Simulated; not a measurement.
# CFLiO: what the fields show

Input file:

```
crystal:
  periodic: [false, false, false]
  atoms:
    - {symbol: C, position_ang: [-1.804051, 0.079365, -1.587867]}
    - {symbol: F, position_ang: [2.066262, 1.709463, -0.106193]}
    - {symbol: Li, position_ang: [0.842184, 0.779320, -0.012275]}
    - {symbol: O, position_ang: [-0.907685, 0.208162, -0.907214]}
basis:
  gaussian: {orbitals: def2-TZVPD}
output: {forces: true, orbitals: {seedname: orbitals}}
hamiltonian: {xc: {name: PBE0}}
```

Run with:

```sh
dft run input.yaml --threads 1 --pin off --max-ram 2610MiB --events-out events.jsonl --progress --plain --runs-dir runs
```

Geometry: PBE0-D3(BJ)/def2-SVP.

Level of theory: isolated molecule in a Gaussian basis; Kohn-Sham density functional theory, functional PBE0.

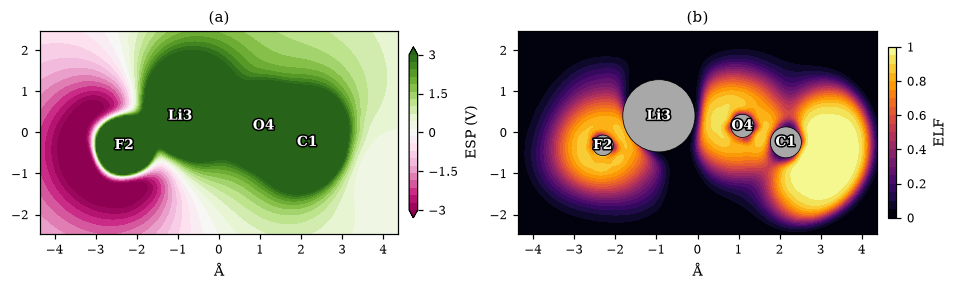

Figure 1. (a) electrostatic potential; (b) ELF on the molecular plane. Grey discs cover the atomic cores in the ELF map.

Q: What does the map show?

A:
- The plane passes through C, F, Li and O nuclei.
- C–O (1.13 Å): the ELF peaks at about 0.90 between the atoms (a short, multiple covalent bond).
- Li–F (1.54 Å): the ELF peaks at about 0.85 in the valence shell of F, 0.5 Å from its nucleus, and is about 0.50 at the midpoint; an ionic contact with no shared pair.
- Li–O (2.05 Å): the ELF peaks at about 0.90 in the valence shell of O, 0.6 Å from its nucleus, and falls to about 0 next to Li (a closed-shell, largely ionic contact).
- The ELF also peaks beside C1, away from the bonds: lone-pair regions.
- In this plane, outside the dense part of the molecule, the potential is most negative (−4.1 V) near F2.

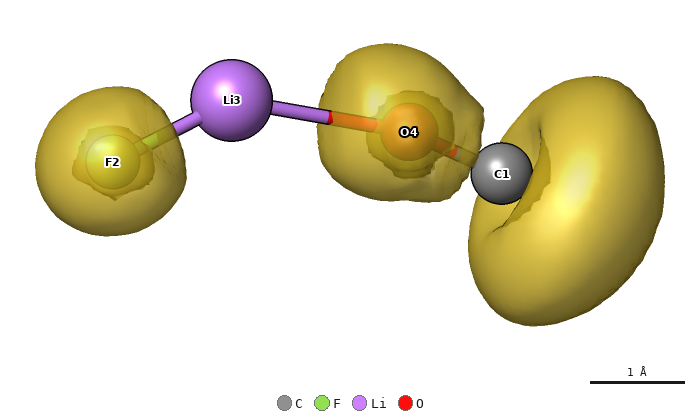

Figure 2. Isosurface of the electron localisation function at 0.75 (yellow), seen at a tilt. Only the valence region is drawn (cores and ρ < 0.01 e/Å³ removed).

Q: What do the ELF domains correspond to?

A: At this value the surface marks out one region on O in which the atom's valence shell and bonds are merged, one lobe on C, pointing away from the bonds (lone pairs) and one region wrapped around F (its valence shell).

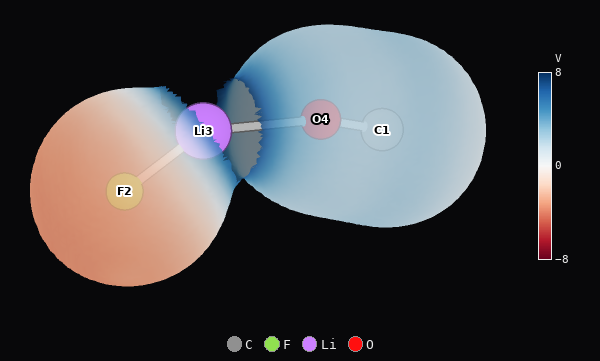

Figure 3. The electrostatic potential painted on the density surface at 0.004 e/bohr³, seen at a tilt; the colour scale runs from red (negative) to blue (positive).

Q: Where is the surface potential most negative and most positive?

A: The most negative region (about −3.5 V) lies over F2, the most positive (about +7.0 V) over Li3.

Q: What dipole moment does the calculation give?

A: Its dipole moment is 6.65 D.

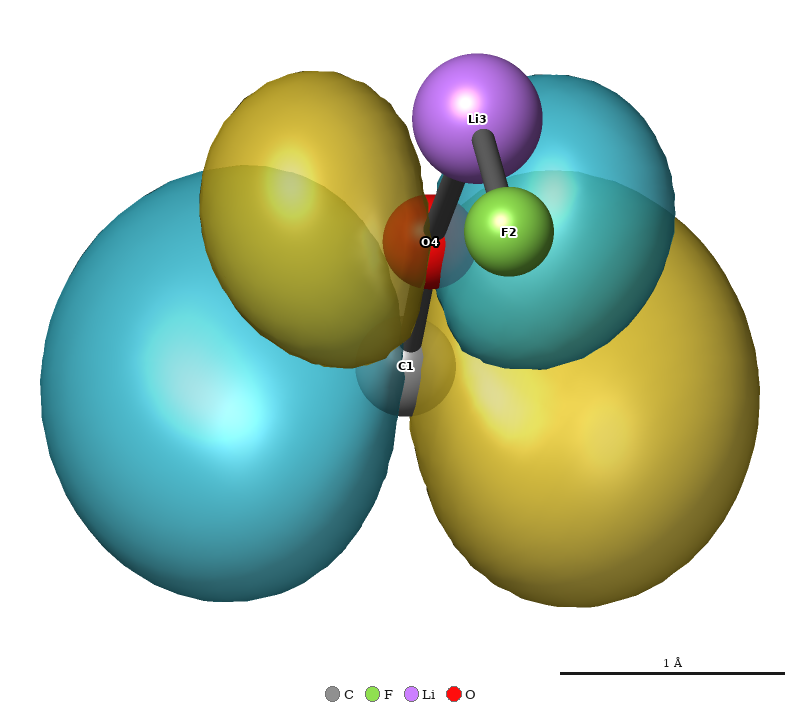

Figure 4. The LUMO at ±0.15 Å⁻³ᐟ² (yellow and cyan are the two phases), seen at an oblique angle.

Q: Describe this orbital and give its energy.

A: It lies mainly on C1 (about 70 %) and O4 (about 25 %); it changes sign across the molecular plane (π type); π-antibonding (a node) across C1–O4. Its energy is −2.29 eV.

The run behind this (4 atoms in its input) took 2.4 s of wall time on one thread of Arm Neoverse V2. The host was shared, so the time is rough. The program was a development build.
